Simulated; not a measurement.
# Alloy of Si and C (16 of 64 Si sites exchanged), 64 atoms

Wanted: the relaxed alloy cell and its gap (PBEsol).

Method: density functional theory, PAW datasets, plane waves.

### Step 1. The starting cell

64 atoms (16 C, 48 Si); a = 9.926 Å, b = 9.926 Å, c = 9.926 Å, α = 90.00°, β = 90.00°, γ = 90.00°. All atoms were shaken off their sites by about 0.02 Å along each axis; atoms next to an added one may be pushed further to make room.

The runs, in order: (2) PBEsol cell relaxation at the single k point (¼, ¼, ¼), on 1 × NVIDIA H100 80GB HBM3 with 4 threads of AMD EPYC 7R13.

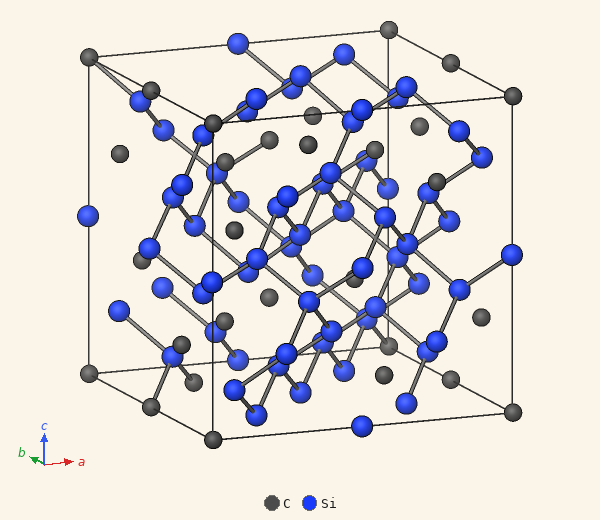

The starting cell, seen slightly off an axis (carbon dark grey, silicon blue). Atoms on faces are repeated.

### Step 2. PBEsol relaxation of the cell and the positions

File in.yaml:

```yaml
crystal:
  lattice:
    - [9.926086, 0.000000, 0.000000]
    - [0.000000, 9.926086, 0.000000]
    - [0.000000, 0.000000, 9.926086]
  atoms:
    - { symbol: C, position: [0.001278, 0.997608, 0.001192] }
    - { symbol: C, position: [0.001764, 0.499633, 0.000080] }
    - { symbol: C, position: [0.124597, 0.124460, 0.626171] }
    - { symbol: C, position: [0.624044, 0.125412, 0.125113] }
    - { symbol: C, position: [0.247032, 0.748592, 0.004210] }
    - { symbol: C, position: [0.247443, 0.500580, 0.249345] }
    - { symbol: C, position: [0.249892, 0.501278, 0.752036] }
    - { symbol: C, position: [0.748441, 0.999578, 0.751226] }
    - { symbol: C, position: [0.748447, 0.499373, 0.747996] }
    - { symbol: C, position: [0.372466, 0.128163, 0.874382] }
    - { symbol: C, position: [0.999504, 0.248547, 0.249323] }
    - { symbol: C, position: [0.000897, 0.748588, 0.748012] }
    - { symbol: C, position: [0.499215, 0.749702, 0.250746] }
    - { symbol: C, position: [0.499705, 0.748580, 0.748378] }
    - { symbol: C, position: [0.126980, 0.875496, 0.374469] }
    - { symbol: C, position: [0.628572, 0.374522, 0.377431] }
    - { symbol: Si, position: [0.998716, 0.000746, 0.498910] }
    - { symbol: Si, position: [0.996792, 0.501096, 0.500825] }
    - { symbol: Si, position: [0.499789, 0.002341, 0.000044] }
    - { symbol: Si, position: [0.499616, 0.997797, 0.501239] }
    - { symbol: Si, position: [0.501225, 0.501802, 0.002052] }
    - { symbol: Si, position: [0.499208, 0.501708, 0.501254] }
    - { symbol: Si, position: [0.124951, 0.125846, 0.121000] }
    - { symbol: Si, position: [0.123773, 0.622211, 0.123104] }
    - { symbol: Si, position: [0.126789, 0.626350, 0.625374] }
    - { symbol: Si, position: [0.626478, 0.123958, 0.623923] }
    - { symbol: Si, position: [0.627073, 0.626325, 0.123205] }
    - { symbol: Si, position: [0.624875, 0.622808, 0.626351] }
    - { symbol: Si, position: [0.250757, 0.252708, 0.004009] }
    - { symbol: Si, position: [0.250586, 0.246690, 0.499674] }
    - { symbol: Si, position: [0.250072, 0.748306, 0.499552] }
    - { symbol: Si, position: [0.749776, 0.249533, 0.998641] }
    - { symbol: Si, position: [0.754654, 0.253756, 0.501686] }
    - { symbol: Si, position: [0.748888, 0.749233, 0.997470] }
    - { symbol: Si, position: [0.748131, 0.752032, 0.502143] }
    - { symbol: Si, position: [0.375081, 0.375118, 0.124887] }
    - { symbol: Si, position: [0.373781, 0.374724, 0.625618] }
    - { symbol: Si, position: [0.372693, 0.876468, 0.126138] }
    - { symbol: Si, position: [0.375683, 0.872656, 0.628635] }
    - { symbol: Si, position: [0.873776, 0.377344, 0.125495] }
    - { symbol: Si, position: [0.876056, 0.377577, 0.625905] }
    - { symbol: Si, position: [0.876938, 0.876901, 0.123907] }
    - { symbol: Si, position: [0.874566, 0.874030, 0.624509] }
    - { symbol: Si, position: [0.247303, 0.001313, 0.250941] }
    - { symbol: Si, position: [0.250378, 0.000267, 0.748483] }
    - { symbol: Si, position: [0.747749, 0.000256, 0.246760] }
    - { symbol: Si, position: [0.751892, 0.503358, 0.250262] }
    - { symbol: Si, position: [0.375026, 0.128768, 0.378144] }
    - { symbol: Si, position: [0.375843, 0.621357, 0.369684] }
    - { symbol: Si, position: [0.374446, 0.626450, 0.876043] }
    - { symbol: Si, position: [0.875641, 0.124523, 0.373641] }
    - { symbol: Si, position: [0.873522, 0.123751, 0.875005] }
    - { symbol: Si, position: [0.876448, 0.627442, 0.371799] }
    - { symbol: Si, position: [0.876227, 0.624788, 0.874754] }
    - { symbol: Si, position: [0.002311, 0.251102, 0.753975] }
    - { symbol: Si, position: [0.999191, 0.751849, 0.250882] }
    - { symbol: Si, position: [0.498235, 0.245746, 0.249760] }
    - { symbol: Si, position: [0.497712, 0.251445, 0.749251] }
    - { symbol: Si, position: [0.123358, 0.374056, 0.375470] }
    - { symbol: Si, position: [0.123680, 0.374003, 0.874696] }
    - { symbol: Si, position: [0.122470, 0.878921, 0.875946] }
    - { symbol: Si, position: [0.622322, 0.374192, 0.873902] }
    - { symbol: Si, position: [0.624815, 0.876245, 0.374627] }
    - { symbol: Si, position: [0.627067, 0.875341, 0.874828] }
  symmetry: { detect: false }
kpoints:
  mp_grid: { grid: [1, 1, 1], shift: [0.25, 0.25, 0.25] }
hamiltonian:
  xc: pbesol
scf:
  occupations: { method: fermi_dirac, width: 0.01 }
relax:
  f_tol: 0.03
  max_steps: 80
  escape_saddle: false
  adjacent_minimum: "off"
  cell: { fix: [shape] }
output:
  forces: true
  eigenvalues: true
  populations: true
```

The run is started by

```bash
> dft run in.yaml --threads 4 --pin off --max-ram 42750MiB --runs-dir r --events-out ev --progress --plain --backend cuda --devices 0, --max-vram 37GiB
```

Output:

```text
Pseudopotentials: kind: paw
Functional definition: PBEsol
  exchange = pbesol_x
  correlation = pbesol_c
Crystal: 64 atoms, lattice volume = 977.989 Å³
Basis set: ecut = 420 eV, 19213 PW (Γ), exchange–correlation on 144×144×144 points (8 copies of the dense FFT grid, shifted against one another)
Bands: 192, of which v1, the nominal top of the filled ones, is band 128 counted from 1 (127 counted from 0)
Symmetry: 1 space group operations
k-points: 1
Non-local potential: C, projectors of the file, l = 0: 2, l = 1: 2, l = 2: 1
Non-local potential: Si, projectors of the file, l = 0: 2, l = 1: 2, l = 2: 2
PAW form: soft (Blöchl's): semilocal exchange-correlation on the pseudo side does not see the compensation charge
PAW frozen core: C, regenerated for the run's functional, and the local potential with it (the file was generated under x = pbe(κ = 0.804, μ = 0.2195149727645171), c = pbe(β = 0.06672455060314922))
PAW frozen core: Si, regenerated for the run's functional, and the local potential with it (the file was generated under x = pbe(κ = 0.804, μ = 0.2195149727645171), c = pbe(β = 0.06672455060314922))
PAW one-centre angular grid: C, 110 points (default); XC on 64 Gauss nodes
PAW one-centre angular grid: Si, 110 points (default); XC on 64 Gauss nodes
Initial density: superposition of atomic densities (neutral atoms: chi_scale 0, normalization atom), corrected by the library's trained network
Initial wavefunctions: pseudopotential atomic-orbital guess
Functional: x = pbesol(κ = 0.804, μ = 0.12345679012345678), c = pbesol(β = 0.046)
SCF iter   1: F=—  HF=-33741.645061 eV  |F-HF|=—  |Δ(HF+E_count)|=         —  Δρ=6.88e-3  dr2=6.43e-1  ethr=1.77e-3  ⟨swp⟩=6.0  Hψ=885  notcnv=0  defer=38
preconditioner: auto → Resta (q_TF=auto, 2.182 Å⁻¹)  ε∞=5.7  [insulator: Δε(μ)=0.717 eV  Ē_g=8.787 eV  σ=0.010 eV  W_gap=1.00  n_scr=170 (ndim 8)  ℏωp=19.0 eV  f_vac=0.000  D(μ)=0.00/eV (n_scr^D=0)  ε∞_Penn≈5.7]
SCF iter   2: F=—  HF=-33741.528235 eV  |F-HF|=—  |Δ(HF+E_count)|=   1.17e-1  Δρ=2.49e-3  dr2=5.12e-2  ethr=2.51e-4  ⟨swp⟩=3.0  Hψ=345  notcnv=0  defer=57
SCF iter   3: F=—  HF=-33741.520410 eV  |F-HF|=—  |Δ(HF+E_count)|=   7.83e-3  Δρ=1.25e-3  dr2=1.35e-2  ethr=2.00e-5  ⟨swp⟩=3.0  Hψ=216  notcnv=0  defer=57
SCF iter   4: F=—  HF=-33741.517663 eV  |F-HF|=—  |Δ(HF+E_count)|=   2.75e-3  Δρ=2.25e-4  dr2=7.56e-4  ethr=5.27e-6  ⟨swp⟩=3.0  Hψ=270  notcnv=0  defer=57
SCF iter   5: F=—  HF=-33741.520025 eV  |F-HF|=—  |Δ(HF+E_count)|=   2.36e-3  Δρ=1.03e-4  dr2=1.56e-4  ethr=2.95e-7  ⟨swp⟩=2.0  Hψ=251  notcnv=0  defer=57
SCF iter   6: F=—  HF=-33741.520038 eV  |F-HF|=—  |Δ(HF+E_count)|=   1.31e-5  Δρ=2.91e-5  dr2=1.10e-5  ethr=6.10e-8  ⟨swp⟩=2.0  Hψ=207  notcnv=0  defer=57
SCF iter   7: F=—  HF=-33741.518986 eV  |F-HF|=—  |Δ(HF+E_count)|=   1.05e-3  Δρ=9.53e-6  dr2=1.28e-6  ethr=4.29e-9  ⟨swp⟩=2.0  Hψ=243  notcnv=0  defer=57
SCF iter   8: F=—  HF=-33741.518986 eV  |F-HF|=—  |Δ(HF+E_count)|=   1.68e-7  Δρ=3.88e-6  dr2=2.32e-7  ethr=4.99e-10  ⟨swp⟩=2.0  Hψ=260  notcnv=0  defer=57
SCF iter   9: F=-33741.518986 eV  HF=-33741.518986 eV  |F-HF|=9.82e-10  |Δ(HF+E_count)|=   1.03e-8  Δρ=8.41e-7  dr2=8.11e-9  ethr=3.91e-11  ⟨swp⟩=14.0  Hψ=1188  notcnv=0
SCF 1 converged in 9 iterations: F = -33741.518986 eV  dr2 = 8.11e-9
relax step   1: F+E_penalty+E_count = -33741.51898613 eV  Δ(F+E_penalty+E_count) = +0.000e0 eV  max|allowed force component| = 5.974e0 eV/Å  Δτ_max = 0.0000 Å  P = +3.900 GPa  Ω = 977.989 Å³  fix = [alpha, beta, gamma, b/a, c/a]  reactions: b/a -0.077, c/a -0.022 GPa; alpha +1.506, beta +1.227, gamma +0.733 GPa/rad  (9 SCF iters, dr2 threshold 1.00e-7 eV, accepted)
[... from here on, the SCF cycles and remarks between the steps are left out ...]
relax step   2: F+E_penalty+E_count = -33763.72631530 eV  Δ(F+E_penalty+E_count) = -2.221e1 eV  max|allowed force component| = 2.268e0 eV/Å  Δτ_max = 0.1992 Å  P = -1.993 GPa  Ω = 967.370 Å³  energy of the carried Pulay correction = +7.032e-3 eV  fix = [alpha, beta, gamma, b/a, c/a]  reactions: b/a -0.167, c/a +0.224 GPa; alpha +1.518, beta +1.576, gamma +1.260 GPa/rad  (7 SCF iters, dr2 threshold [...]
relax step   3: F+E_penalty+E_count = -33769.10165545 eV  Δ(F+E_penalty+E_count) = -5.375e0 eV  max|allowed force component| = 8.626e-1 eV/Å  Δτ_max = 0.2000 Å  P = -3.062 GPa  Ω = 961.516 Å³  energy of the carried Pulay correction = +1.094e-2 eV  fix = [alpha, beta, gamma, b/a, c/a]  reactions: b/a -0.064, c/a +0.165 GPa; alpha +1.606, beta +1.762, gamma +1.453 GPa/rad  (7 SCF iters, dr2 threshol [...]
relax step   4: F+E_penalty+E_count = -33769.91897409 eV  Δ(F+E_penalty+E_count) = -8.173e-1 eV  max|allowed force component| = 3.124e-1 eV/Å  Δτ_max = 0.1183 Å  P = +1.078 GPa  Ω = 928.594 Å³  energy of the carried Pulay correction = +3.338e-2 eV  fix = [alpha, beta, gamma, b/a, c/a]  reactions: b/a -0.128, c/a +0.176 GPa; alpha +1.704, beta +1.815, gamma +1.572 GPa/rad  (7 SCF iters, dr2 thresho [...]
relax step   5: F+E_penalty+E_count = -33769.52170244 eV  Δ(F+E_penalty+E_count) = +3.973e-1 eV  max|allowed force component| = 9.685e-1 eV/Å  Δτ_max = 0.1565 Å  P = -1.374 GPa  Ω = 944.608 Å³  energy of the carried Pulay correction = +2.237e-2 eV  fix = [alpha, beta, gamma, b/a, c/a]  (7 SCF iters, dr2 threshold 6.10e-6 eV, rejected (line search))
relax step   6: F+E_penalty+E_count = -33770.01529050 eV  Δ(F+E_penalty+E_count) = -9.632e-2 eV  max|allowed force component| = 1.428e-1 eV/Å  Δτ_max = 0.0782 Å  P = +0.076 GPa  Ω = 934.246 Å³  energy of the carried Pulay correction = +2.947e-2 eV  fix = [alpha, beta, gamma, b/a, c/a]  reactions: b/a -0.131, c/a +0.202 GPa; alpha +1.601, beta +1.668, gamma +1.409 GPa/rad  (10 SCF iters, accepted) [...]
relax step   7: F+E_penalty+E_count = -33770.02800616 eV  Δ(F+E_penalty+E_count) = -1.272e-2 eV  max|allowed force component| = 4.660e-2 eV/Å  Δτ_max = 0.0489 Å  P = -0.004 GPa  Ω = 934.466 Å³  energy of the carried Pulay correction = +2.932e-2 eV  fix = [alpha, beta, gamma, b/a, c/a]  reactions: b/a -0.135, c/a +0.197 GPa; alpha +1.603, beta +1.657, gamma +1.384 GPa/rad  (6 SCF iters, dr2 thresho [...]
relax step   8: F+E_penalty+E_count = -33770.01952555 eV  Δ(F+E_penalty+E_count) = +8.481e-3 eV  max|allowed force component| = 1.605e-1 eV/Å  Δτ_max = 0.0480 Å  P = -0.057 GPa  Ω = 934.237 Å³  energy of the carried Pulay correction = +2.948e-2 eV  fix = [alpha, beta, gamma, b/a, c/a]  (7 SCF iters, dr2 threshold 1.36e-7 eV, rejected (line search))
relax step   9: F+E_penalty+E_count = -33770.03166538 eV  Δ(F+E_penalty+E_count) = -3.659e-3 eV  max|allowed force component| = 2.058e-2 eV/Å  Δτ_max = 0.0240 Å  P = +0.013 GPa  Ω = 933.997 Å³  energy of the carried Pulay correction = +2.964e-2 eV  fix = [alpha, beta, gamma, b/a, c/a]  reactions: b/a -0.145, c/a +0.209 GPa; alpha +1.584, beta +1.627, gamma +1.358 GPa/rad  (8 SCF iters, accepted) [...]
relax step  10: F+E_penalty+E_count = -33770.00701321 eV  Δ(F+E_penalty+E_count) = +2.465e-2 eV  max|allowed force component| = 2.061e-2 eV/Å  Δτ_max = 0.0000 Å  P = -0.025 GPa  Ω = 933.997 Å³  fix = [alpha, beta, gamma, b/a, c/a]  reactions: b/a -0.145, c/a +0.209 GPa; alpha +1.584, beta +1.627, gamma +1.358 GPa/rad  stress off target by 2.51e-2 GPa on what of the cell is left free  SCF on the ba [...]
SCF converged after 5 iterations
Free energy (F): -33770.007013 eV
Harris-Foulkes:  -33770.007013 eV  (|F-HF|=2.18e-11)
Internal energy: -33770.007013 eV  (E = F + TS)
E sigma→0 (E₀):  -33770.007013 eV
Fermi energy:    8.555176 eV
--- Per-component energies (eV) ---
  E_band       = 561.144579
  E_kinetic    = 3418.317463
  E_local      = -3014.701370  (includes V_loc(G=0)·N_el)
  E_nonlocal   = 1668.523154
  E_hartree    = 973.091364
  E_xc         = -3416.159950
  E_vxc        = -3235.015834  (∫ρ·V_xc dr)
  E_paw        = -25471.626591  (= ΣΔE_a)
  E_vpaw       = -222.161918  (= ΣTr[D̂ρ^β])
  E_aug_tail   = 0.000397  (compensation charges beyond the density's cutoff)
  E_ewald      = -7929.304001
  E_core_change = 1.852520  (= ΣΔE_core)
  E_smearing   = -0.000000  (= −TS)
  E_closure    = 0.000000  (closes the sum)
  Σ components = -33770.007013   (vs F -33770.007013, Δ=0.00e0)
--- Forces (eV/Å), atoms counted from 1 ---
  atom   1  C     -0.00205214    -0.00587985     0.00066712
  atom   2  C      0.00368620     0.00318340     0.00162293
  atom   3  C     -0.01173519     0.00713768     0.00718425
[... 14 atoms left out ...]
  atom  18  Si    -0.00579010    -0.02060603     0.01473963
[... 11 atoms left out ...]
  atom  30  Si     0.00962861     0.00475299     0.01901092
[... 13 atoms left out ...]
  atom  44  Si    -0.00900018    -0.00449464    -0.01258797
[... 8 atoms left out ...]
  atom  53  Si    -0.00796608    -0.00688522    -0.01411517
[... 2 atoms left out ...]
  atom  56  Si     0.01245194     0.00496209    -0.00701810
[... 2 atoms left out ...]
  atom  59  Si    -0.00068371     0.01440586    -0.00250999
[... 2 atoms left out ...]
  atom  62  Si    -0.00427415     0.00851686     0.01446585
[... 2 atoms left out ...]
  max |Σ_I F_I| component: 1.38e-6 eV/Å
--- Stress (GPa, compression-positive) ---
       -0.089164      -1.358031      -1.627447
       -1.358031      -0.169786      -1.584119
       -1.627448      -1.584119       0.183751
  P = ⅓ Tr σ = -0.0251 GPa (-0.251 kbar)
--- Band table (eV) ---
  k-point 0: bands = [... 116 lower levels ..., "6.9068", "6.9243", "7.0581", "7.1524", "7.2119", "7.2909", "7.3354", "7.4303", "7.5801", "7.7328", "7.9537", "8.2593", "8.8510", "8.9418", "9.0263", "9.4082", "9.4998", "9.5816", "9.7311", "9.8442", "9.9261", "9.9612", "10.0822", "10.1564", ... 52 higher levels ...]
--- Relaxed structure (9 steps of the walk, 7 accepted, 1 SCFs on fresh bases) ---
  F+E_penalty+E_count = -33770.00701321 eV   max|allowed force component| = 2.061e-2 eV/Å   (the final SCF, on the basis selected at the relaxed cell)
  cell:  # Å, volume = 933.9969 Å³
    - [9.77496351250162, -1.1478221164076603e-111, 6.056601142735424e-113]
    - [-1.1478221164076603e-111, 9.77496351250162, 8.726567810631479e-112]
    - [6.056601142735424e-113, 8.726567810631479e-112, 9.77496351250162]
  atoms:
    - { symbol: C, position: [0.0032999721648400426, 0.9878736108471773, -0.005512702528029087] }
    - { symbol: C, position: [0.00943913840239248, 0.5038497654024464, -0.0059774912403856946] }
[... 62 atoms left out ...]
--- Löwdin populations: 64 sites ---
  site symbol       q [e]
     0      C      4.8744
     1      C      4.8089
[... 62 atoms left out ...]
  spilling = 0.010285 (of n_electrons = 256.000000)
```

Wall time 8.2 s (1 × NVIDIA H100 80GB HBM3 with 4 threads of AMD EPYC 7R13, shared host); peak host memory 1.4 GiB.

Step by step (solves on a freshly chosen basis count as rows, and their energies jump a little):

| accepted step | energy change (eV) | largest force component (eV/Å) | SCF cycles | pressure (GPa) |
| --- | --- | --- | --- | --- |
| 1 | 0.000 | 5.974 | 9 | 3.90 |
| 2 | -22.207 | 2.268 | 7 | -1.99 |
| 3 | -27.583 | 0.863 | 7 | -3.06 |
| 4 | -28.400 | 0.312 | 7 | 1.08 |
| 5 | -28.496 | 0.143 | 10 | 0.08 |
| 6 | -28.509 | 0.047 | 6 | 0.00 |
| 7 | -28.513 | 0.021 | 8 | 0.01 |
| 8 | -28.488 | 0.021 | 5 | -0.03 |

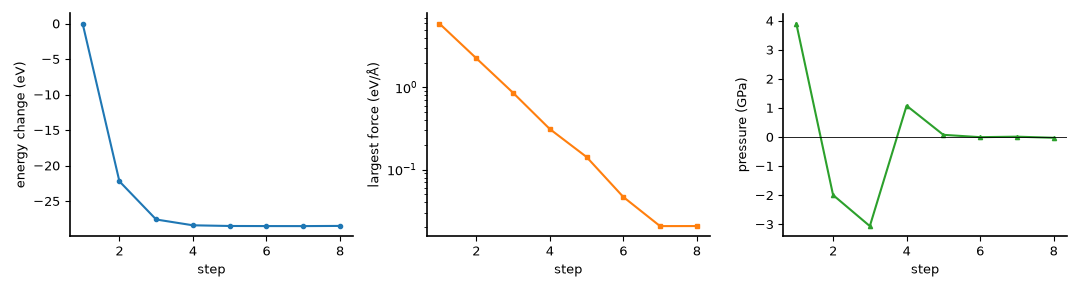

Energy, largest force component and pressure along the relaxation.

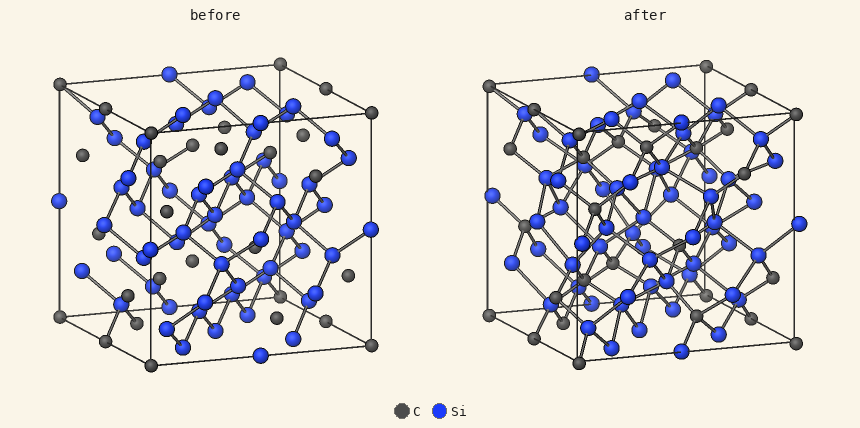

Before and after, at one scale.

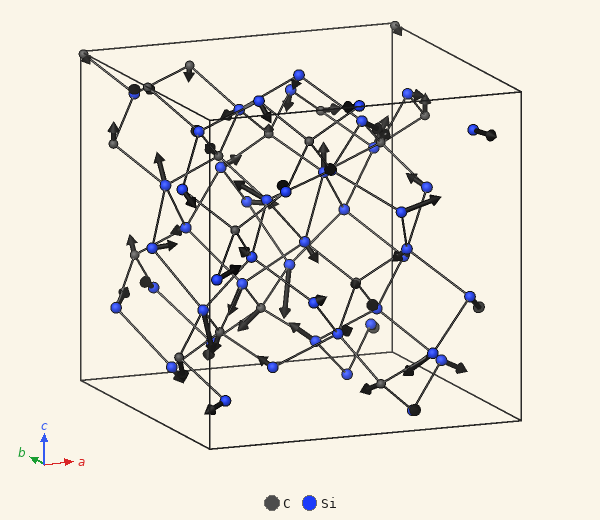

The relaxed cell; black arrows show the larger shifts of the atoms, drawn 3 times longer.

|  | before | after | change |
| --- | --- | --- | --- |
| a (Å) | 9.926 | 9.775 | -1.52 % |
| b (Å) | 9.926 | 9.775 | -1.52 % |
| c (Å) | 9.926 | 9.775 | -1.52 % |
| volume (Å³/atom) | 15.281 | 14.594 | -4.50 % |

Bonds in the relaxed cell, counted within a distance cut:

| pair | count | mean (Å) | spread (Å) | least | most |
| --- | --- | --- | --- | --- | --- |
| C–Si | 64 | 1.943 | 0.035 | 1.851 | 2.016 |
| Si–Si | 64 | 2.319 | 0.059 | 2.220 | 2.450 |

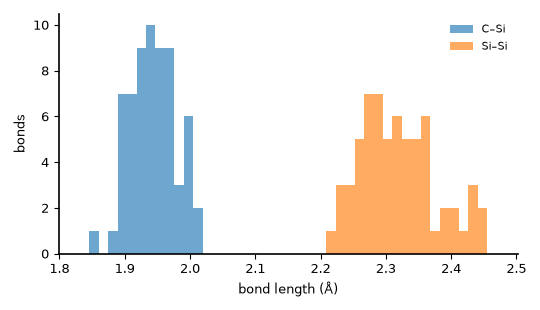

Spread of the bond lengths.

At the single k point (¼, ¼, ¼) the filled levels end at 8.259 eV and the empty ones begin at 8.851 eV, a spacing of 0.59 eV. This point lies off Γ, so the spacing can exceed the gap by much.

### Step 3. Results

```
             level         time  top filled to lowest empty (eV)
PBEsol, relaxation  8.2 s (GPU)                             0.59
```

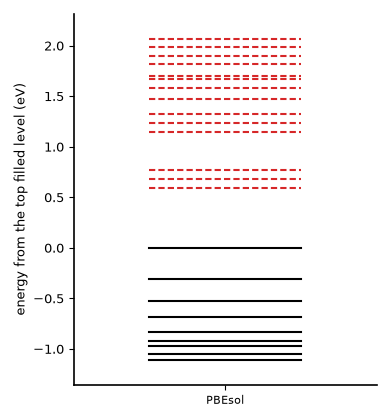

Levels near the gap by PBEsol: filled black, empty red and dashed.

| quantity | value |
| --- | --- |
| relaxation | 8 recorded steps, 28.49 eV gained |
| largest shift | 0.54 Å (Si63) |
| relaxed cell | a = 9.775 Å, b = 9.775 Å, c = 9.775 Å, α = 90.00°, β = 90.00°, γ = 90.00° |
| mean bonds | C–Si 1.943, Si–Si 2.319 Å |

**Reading.** Relaxation gains 28.49 eV, with shifts up to 0.54 Å (Si63), while the volume changes by -4.5 %. The mean lengths of the listed bonds run from C–Si 1.94 Å to Si–Si 2.32 Å. With one k point the spacing samples only the states that fold onto it, so it can exceed the gap over the zone.
